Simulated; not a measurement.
System: U⁴⁶⁺ (Z = 92, 46 electrons), configuration [Kr] 4d10. Level of theory: non-relativistic Kohn-Sham, exchange-only PBE, spin-polarised, spherical densities, point nucleus. Computed with the in-house radial solver.

```
Z 92
configuration [Kr] 4d10
relativity non-relativistic
functional pbe,
spin polarised
nucleus point
```

Wanted: the electron density ρ(r) on a logarithmic scale.

The density falls from 510000 electrons/bohr³ at the inner end (r = 0.00055 bohr) to 0.001 at r = 0.922 bohr, a common measure of the size of an atom or ion. At the nucleus d ln ρ/dr is −180 per bohr, near the cusp value −2Z = −184. The steps in the slope mark the shells; the radial density has its minima at 0.021, 0.085 and 0.23 bohr.

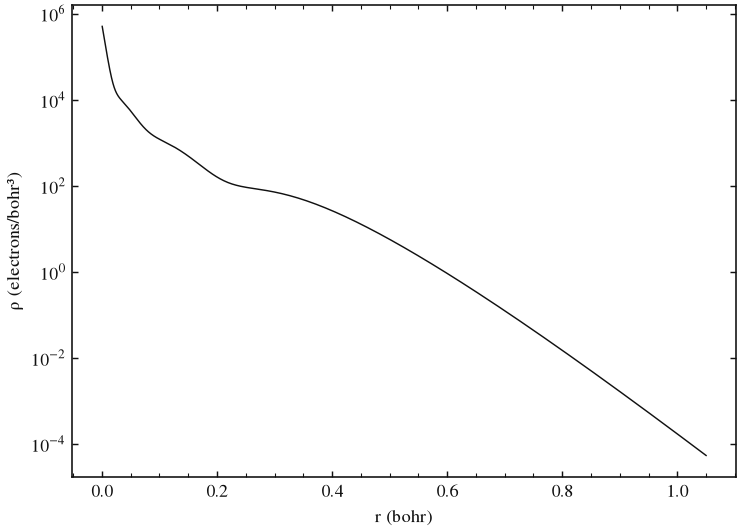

The run behind this took 0.19 s of wall time on one thread (processor not recorded).
